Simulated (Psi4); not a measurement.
Field calculation, with input and output: CH3NaS

- system: CH3NaS
- method: MVS/cc-pCVTZ, UKS, in an applied electric field (Psi4 1.11)

The geometry comes from this level: PBE0-D4/def2-TZVP.

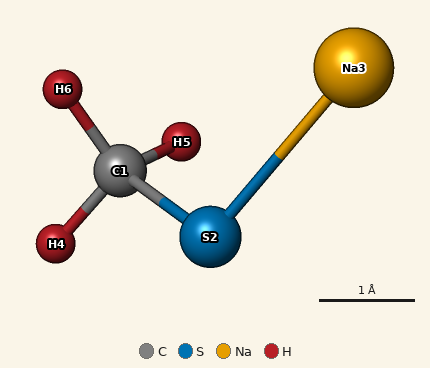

*The structure (ball-and-stick view, seen at a tilt; atoms are numbered from 1 in the order of the input). Sticks mark near contacts.*

Bond lengths as drawn: C–H 1.09 Å, C–S 1.82 Å and Na–S 2.48 Å.

**Input file (ch3nas.py)**
```python
import psi4

psi4.set_memory(1600000000)
psi4.set_num_threads(1)
psi4.core.set_output_file('ch3nas.out', False)

with open('ch3nas.xyz') as f:
    atoms = ''.join(f.readlines()[2:])
m = psi4.geometry('0 1\n' + atoms + 'symmetry c1\nno_reorient\nno_com')

psi4.set_options({
    'basis': 'cc-pCVTZ',
    'reference': 'uks',
    'scf_type': 'df',
    'perturb_h': True,
    'perturb_with': 'dipole',
    'perturb_dipole': [0.0, 0.0, 0.005],
})

E = psi4.energy("mvs")
print(f'total energy {E:.8f} hartree = {E * 27.211386:.5f} eV')
```

**File ch3nas.xyz**
```
6
CH3NaS
C     -0.413100     0.331700    -0.391900
S     -0.168900    -1.222400     0.527100
Na     2.035300    -1.083000     1.651500
H     -1.385700     0.292700    -0.886900
H      0.344900     0.476700    -1.165000
H     -0.412500     1.204300     0.265200
```

Run on 1 thread of Intel Xeon @ 2.50GHz (Skylake/Cascade Lake), 64 GiB of memory available, shared host.

Run as:
```bash
python ch3nas.py
```

**The program's output**
```
=> Loading Basis Set <=

    Name: CC-PCVTZ
    Role: ORBITAL
    Keyword: BASIS

         ---------------------------------------------------------
                                   SCF
                              UKS Reference
                        1 Threads,   1525 MiB Core
         ---------------------------------------------------------

  ==> Geometry <==

    Molecular point group: c1
    Full point group: C1

    Geometry (in Angstrom), charge = 0, multiplicity = 1:

       Center              X                  Y                   Z               Mass
    ------------   -----------------  -----------------  -----------------  -----------------
         C           -0.413100000000     0.331700000000    -0.391900000000    12.000000000000
         S           -0.168900000000    -1.222400000000     0.527100000000    31.972071174400
         NA           2.035300000000    -1.083000000000     1.651500000000    22.989769282000
         H           -1.385700000000     0.292700000000    -0.886900000000     1.007825032230
         H            0.344900000000     0.476700000000    -1.165000000000     1.007825032230
         H           -0.412500000000     1.204300000000     0.265200000000     1.007825032230

  Running in c1 symmetry.

  Rotational constants: A =      0.39214  B =      0.07932  C =      0.06681 [cm^-1]
  Rotational constants: A =  11755.93487  B =   2378.08587  C =   2002.84047 [MHz]
  Nuclear repulsion =  100.239274419338443

  Charge       = 0
  Multiplicity = 1
  Electrons    = 36
  Nalpha       = 18
  Nbeta        = 18

  ==> Algorithm <==

  SCF Algorithm Type is DF.
  DIIS enabled.
  MOM disabled.
  Fractional occupation disabled.
  Guess Type is SAD.
  Energy threshold   = 1.00e-06
  Density threshold  = 1.00e-06
  Integral threshold = 1.00e-12

  ==> Primary Basis <==

  Basis Set: CC-PCVTZ
    Blend: CC-PCVTZ
    Number of shells: 71
    Number of basis functions: 203
    Number of Cartesian functions: 232
    Spherical Harmonics?: true
    Max angular momentum: 3

  ==> DFT Potential <==

   => LibXC <=

    Version 7.1.2

   => Composite Functional: MGGA_MVS <=

    MGGA_MVS Meta-GGA XC Functional

    Deriv               =              1
    GGA                 =           TRUE
    Meta                =           TRUE

    Exchange Hybrid     =          FALSE
    MP2 Hybrid          =          FALSE

   => Exchange Functionals <=

    1.0000    XC_MGGA_X_MVS

   => Correlation Functionals <=

    1.0000   XC_GGA_C_REGTPSS

   => LibXC Density Thresholds  <==

    XC_GGA_C_REGTPSS:  1.00E-15
    XC_MGGA_X_MVS:  1.00E-15

   => Molecular Quadrature <=

    Radial Scheme          =       TREUTLER
    Pruning Scheme         =           NONE
    Nuclear Scheme         =       TREUTLER

    Blocking Scheme        =         OCTREE
    BS radius alpha        =              1
    Pruning alpha          =              1
    Radial Points          =             75
    Spherical Points       =            302
    Total Points           =         131266
    Total Blocks           =           1049
    Max Points             =            256
    Max Functions          =            187
    Weights Tolerance      =       1.00E-15

   => Loading Basis Set <=

    Name: (CC-PCVTZ AUX)
    Role: JKFIT
    Keyword: DF_BASIS_SCF

  ==> Integral Setup <==

  DFHelper Memory: AOs need 0.114 GiB; user supplied 0.114 GiB.
  SCF_SUBTYPE=INCORE selected. In-core MEM_DF algorithm will be used.
  Using in-core AOs.

  ==> MemDFJK: Density-Fitted J/K Matrices <==

    J tasked:                   Yes
    K tasked:                    No
    wK tasked:                   No
    Memory [MiB]:               116
    Algorithm:                 Core
    Schwarz Cutoff:           1E-12
    Mask sparsity (%):       7.6731
    Fitting Condition:        1E-10

   => Auxiliary Basis Set <=

  Basis Set: (CC-PCVTZ AUX)
    Blend: DEF2-UNIVERSAL-JKFIT
    Number of shells: 115
    Number of basis functions: 369
    Number of Cartesian functions: 441
    Spherical Harmonics?: true
    Max angular momentum: 4

  Cached 50.0% of DFT collocation blocks in 0.656 [GiB].

  Perturbing V by 0.005000 mu(z).
  Minimum eigenvalue in the overlap matrix is 3.7153722350E-04.
  Reciprocal condition number of the overlap matrix is 5.0196196744E-05.
    Using symmetric orthogonalization.

  ==> Pre-Iterations <==

  SCF Guess: Superposition of Atomic Densities via on-the-fly atomic UHF (no occupation information).

   -------------------------
    Irrep   Nso     Nmo
   -------------------------
     A        203     203
   -------------------------
    Total     203     203
   -------------------------

  ==> Iterations <==

                           Total Energy        Delta E     RMS |[F,P]|

   @DF-UKS iter SAD:  -599.77444303611082   -5.99774e+02   0.00000e+00
   @DF-UKS iter   1:  -600.04145283021376   -2.67010e-01   3.74913e-03 ADIIS/DIIS
   @DF-UKS iter   2:  -598.53467230312287    1.50678e+00   6.58223e-03 ADIIS/DIIS
   @DF-UKS iter   3:  -600.23447618279670   -1.69980e+00   1.68881e-03 ADIIS/DIIS
   @DF-UKS iter   4:  -600.30603322252102   -7.15570e-02   6.39141e-04 ADIIS/DIIS
   @DF-UKS iter   5:  -600.31517833856196   -9.14512e-03   2.64602e-04 ADIIS/DIIS
   @DF-UKS iter   6:  -600.31655254525367   -1.37421e-03   9.99287e-05 DIIS
   @DF-UKS iter   7:  -600.31672982627572   -1.77281e-04   1.86399e-05 DIIS
   @DF-UKS iter   8:  -600.31673639211624   -6.56584e-06   9.45753e-06 DIIS
   @DF-UKS iter   9:  -600.31673823989888   -1.84778e-06   1.96032e-06 DIIS
   @DF-UKS iter  10:  -600.31673837295216   -1.33053e-07   2.78491e-07 DIIS
  Energy and wave function converged.

  ==> Post-Iterations <==

   Electrons on quadrature grid:
      Nalpha   =   18.0000037915 ; deviation = 3.792e-06
      Nbeta    =   18.0000037915 ; deviation = 3.792e-06
      Ntotal   =   36.0000075830 ; deviation = 7.583e-06

   @Spin Contamination Metric:   3.552713679E-14
   @S^2 Expected:                0.000000000E+00
   @S^2 Observed:                3.552713679E-14
   @S   Expected:                0.000000000E+00
   @S   Observed:                0.000000000E+00

    Orbital Energies [Eh]
    ---------------------

    Alpha Occupied:

       1A    -88.368879     2A    -38.276805     3A    -10.022394
       4A     -7.783201     5A     -5.710761     6A     -5.704242
       7A     -5.703224     8A     -2.225815     9A     -1.128718
      10A     -1.127705    11A     -1.124144    12A     -0.690358
      13A     -0.527623    14A     -0.352830    15A     -0.350904
      16A     -0.281224    17A     -0.161305    18A     -0.147891

    Alpha Virtual:

      19A     -0.066397    20A     -0.010567    21A     -0.003952
      22A      0.009727    23A      0.042367    24A      0.046280
      25A      0.059670    26A      0.073249    27A      0.095572
      28A      0.117671    29A      0.119982    30A      0.134797
      31A      0.156217    32A      0.168145    33A      0.177804
      34A      0.202605    35A      0.209909    36A      0.243829
      37A      0.249787    38A      0.263972    39A      0.326896
      40A      0.331314    41A      0.337858    42A      0.349751
      43A      0.374526    44A      0.410132    45A      0.411119
      46A      0.444079    47A      0.449360    48A      0.454627
      49A      0.456365    50A      0.468099    51A      0.474970
      52A      0.494088    53A      0.500444    54A      0.504662
      55A      0.528919    56A      0.554051    57A      0.571196
      58A      0.575409    59A      0.587846    60A      0.608502
      61A      0.688139    62A      0.715433    63A      0.744851
      64A      0.778459    65A      0.804591    66A      0.838767
      67A      0.867091    68A      0.967682    69A      0.981638
      70A      1.093663    71A      1.104739    72A      1.133356
      73A      1.170680    74A      1.217296    75A      1.247397
      76A      1.310615    77A      1.394923    78A      1.495361
      79A      1.500950    80A      1.515097    81A      1.553847
      82A      1.676656    83A      1.699907    84A      1.738877
      85A      1.774066    86A      1.790633    87A      1.832408
      88A      1.862138    89A      1.881680    90A      1.894185
      91A      1.968038    92A      1.969540    93A      2.063048
      94A      2.085504    95A      2.093163    96A      2.149322
      97A      2.222464    98A      2.368232    99A      2.415683
     100A      2.423079   101A      2.484752   102A      2.569207
     103A      2.815566   104A      2.844226   105A      2.871505
     106A      2.907444   107A      3.000077   108A      3.132260
     109A      3.145851   110A      3.224089   111A      3.224278
     112A      3.244950   113A      3.247685   114A      3.266856
     115A      3.272241   116A      3.302184   117A      3.305421
     118A      3.354612   119A      3.426545   120A      3.569981
     121A      3.583412   122A      3.680773   123A      3.701039
     124A      3.854960   125A      3.881759   126A      3.888902
     127A      4.037429   128A      4.061802   129A      4.152966
     130A      4.271423   131A      4.313984   132A      4.322149
     133A      4.445469   134A      4.450054   135A      4.476695
     136A      4.626341   137A      5.079756   138A      5.082169
     139A      5.177213   140A      5.453472   141A      5.460000
     142A      5.464971   143A      5.547075   144A      5.641499
     145A      5.689899   146A      6.178863   147A      6.198275
     148A      6.237461   149A      6.687960   150A      8.197967
     151A      8.212478   152A      8.213361   153A      8.279375
     154A      8.414858   155A     10.014266   156A     10.036659
     157A     10.198966   158A     10.436226   159A     10.572819
     160A     10.730834   161A     11.746973   162A     11.746976
     163A     11.749604   164A     11.749724   165A     11.751248
     166A     11.751471   167A     11.755177   168A     14.259084
     169A     14.259171   170A     14.270190   171A     14.277781
     172A     14.313043   173A     14.406219   174A     15.695154
     175A     15.775223   176A     15.776979   177A     16.435188
     178A     31.077726   179A     31.078124   180A     31.078518
     181A     31.078581   182A     31.085821   183A     31.086072
     184A     31.097798   185A     37.121941   186A     38.550476
     187A     38.561779   188A     38.563489   189A     38.596720
     190A     38.660397   191A     41.087945   192A     41.088160
     193A     41.149633   194A     41.281505   195A     41.289214
     196A     46.319544   197A     46.476411   198A     46.665333
     199A     80.968211   200A     81.065953   201A     81.066490
     202A     85.025966   203A     85.522450

    Beta Occupied:

       1A    -88.368879     2A    -38.276805     3A    -10.022394
       4A     -7.783201     5A     -5.710761     6A     -5.704242
       7A     -5.703224     8A     -2.225815     9A     -1.128718
      10A     -1.127705    11A     -1.124144    12A     -0.690358
      13A     -0.527623    14A     -0.352830    15A     -0.350904
      16A     -0.281224    17A     -0.161305    18A     -0.147891

    Beta Virtual:

      19A     -0.066397    20A     -0.010567    21A     -0.003952
      22A      0.009727    23A      0.042367    24A      0.046280
      25A      0.059670    26A      0.073249    27A      0.095572
      28A      0.117671    29A      0.119982    30A      0.134797
      31A      0.156217    32A      0.168145    33A      0.177804
      34A      0.202605    35A      0.209909    36A      0.243829
      37A      0.249787    38A      0.263972    39A      0.326896
      40A      0.331314    41A      0.337858    42A      0.349751
      43A      0.374526    44A      0.410132    45A      0.411119
      46A      0.444079    47A      0.449360    48A      0.454627
      49A      0.456365    50A      0.468099    51A      0.474970
      52A      0.494088    53A      0.500444    54A      0.504662
      55A      0.528919    56A      0.554051    57A      0.571196
      58A      0.575409    59A      0.587846    60A      0.608502
      61A      0.688139    62A      0.715433    63A      0.744851
      64A      0.778459    65A      0.804591    66A      0.838767
      67A      0.867091    68A      0.967682    69A      0.981638
      70A      1.093663    71A      1.104739    72A      1.133356
      73A      1.170680    74A      1.217296    75A      1.247397
      76A      1.310615    77A      1.394923    78A      1.495361
      79A      1.500950    80A      1.515097    81A      1.553847
      82A      1.676656    83A      1.699907    84A      1.738877
      85A      1.774066    86A      1.790633    87A      1.832408
      88A      1.862138    89A      1.881680    90A      1.894185
      91A      1.968038    92A      1.969540    93A      2.063048
      94A      2.085504    95A      2.093163    96A      2.149322
      97A      2.222464    98A      2.368232    99A      2.415683
     100A      2.423079   101A      2.484752   102A      2.569207
     103A      2.815566   104A      2.844226   105A      2.871505
     106A      2.907444   107A      3.000077   108A      3.132260
     109A      3.145851   110A      3.224089   111A      3.224278
     112A      3.244950   113A      3.247685   114A      3.266856
     115A      3.272241   116A      3.302184   117A      3.305421
     118A      3.354612   119A      3.426545   120A      3.569981
     121A      3.583412   122A      3.680773   123A      3.701039
     124A      3.854960   125A      3.881759   126A      3.888902
     127A      4.037429   128A      4.061802   129A      4.152966
     130A      4.271423   131A      4.313984   132A      4.322149
     133A      4.445469   134A      4.450054   135A      4.476695
     136A      4.626341   137A      5.079756   138A      5.082169
     139A      5.177213   140A      5.453472   141A      5.460000
     142A      5.464971   143A      5.547075   144A      5.641499
     145A      5.689899   146A      6.178863   147A      6.198275
     148A      6.237461   149A      6.687960   150A      8.197967
     151A      8.212478   152A      8.213361   153A      8.279375
     154A      8.414858   155A     10.014266   156A     10.036659
     157A     10.198966   158A     10.436226   159A     10.572819
     160A     10.730834   161A     11.746973   162A     11.746976
     163A     11.749604   164A     11.749724   165A     11.751248
     166A     11.751471   167A     11.755177   168A     14.259084
     169A     14.259171   170A     14.270190   171A     14.277781
     172A     14.313043   173A     14.406219   174A     15.695154
     175A     15.775223   176A     15.776979   177A     16.435188
     178A     31.077726   179A     31.078124   180A     31.078518
     181A     31.078581   182A     31.085821   183A     31.086072
     184A     31.097798   185A     37.121941   186A     38.550476
     187A     38.561779   188A     38.563489   189A     38.596720
     190A     38.660397   191A     41.087945   192A     41.088160
     193A     41.149633   194A     41.281505   195A     41.289214
     196A     46.319544   197A     46.476411   198A     46.665333
     199A     80.968211   200A     81.065953   201A     81.066490
     202A     85.025966   203A     85.522450

    Final Occupation by Irrep:
              A
    DOCC [    18 ]
    SOCC [     0 ]
    NA   [    18 ]
    NB   [    18 ]

  @DF-UKS Final Energy:  -600.31673837295216

   => Energetics <=

    Nuclear Repulsion Energy =            100.2392744193384431
    One-Electron Energy =               -1032.4256198397692970
    Two-Electron Energy =                 378.5033704728706994
    DFT Exchange-Correlation Energy =     -46.6337634253920399
    Empirical Dispersion Energy =           0.0000000000000000
    VV10 Nonlocal Energy =                  0.0000000000000000
    Total Energy =                       -600.3167383729521589

  UHF NO Occupations:
  HONO-2 :   16  A 2.0000000
  HONO-1 :   17  A 2.0000000
  HONO-0 :   18  A 2.0000000
  LUNO+0 :   19  A 0.0000000
  LUNO+1 :   20  A 0.0000000
  LUNO+2 :   21  A 0.0000000
  LUNO+3 :   22  A 0.0000000

Computation Completed

Properties will be evaluated at   0.000000,   0.000000,   0.000000 [a0]

Properties computed using the SCF density matrix

 Multipole Moments:

 ------------------------------------------------------------------------------------
     Multipole            Electronic (a.u.)      Nuclear  (a.u.)        Total (a.u.)
 ------------------------------------------------------------------------------------

 L = 1.  Multiply by 2.5417464519 to convert [e a0] to [Debye]
 Dipole X            :        -26.9057667           29.7707454            2.8649787
 Dipole Y            :         52.4473801          -51.9816414            0.4657387
 Dipole Z            :        -41.3926499           42.4470282            1.0543783
 Magnitude           :                                                    3.0881595

 ------------------------------------------------------------------------------------

	total time  =         52 seconds =       0.87 minutes
```

**Standard output**
```
total energy -600.31673837 hartree = -16335.45049 eV
```

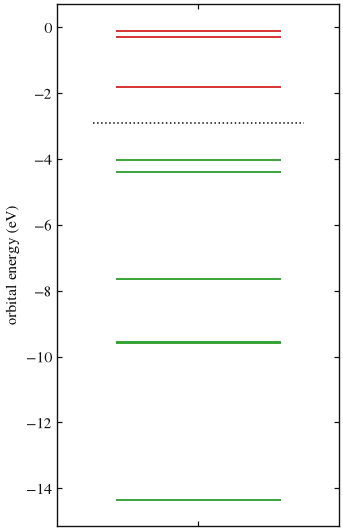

*Orbital energies near the frontier; the dotted line parts filled from empty levels, and levels within 0.02 eV of each other stand side by side.*

Highest filled −4.02 eV, lowest empty −1.81 eV, 2.21 eV apart.

**Summary**

```tsv
quantity	value
outcome	converged
total energy	−600.316738 hartree
basis functions	203
HOMO	−4.02 eV
LUMO	−1.81 eV
dipole moment	7.85 D
wall time	54 s
peak memory	1.2 GiB
```
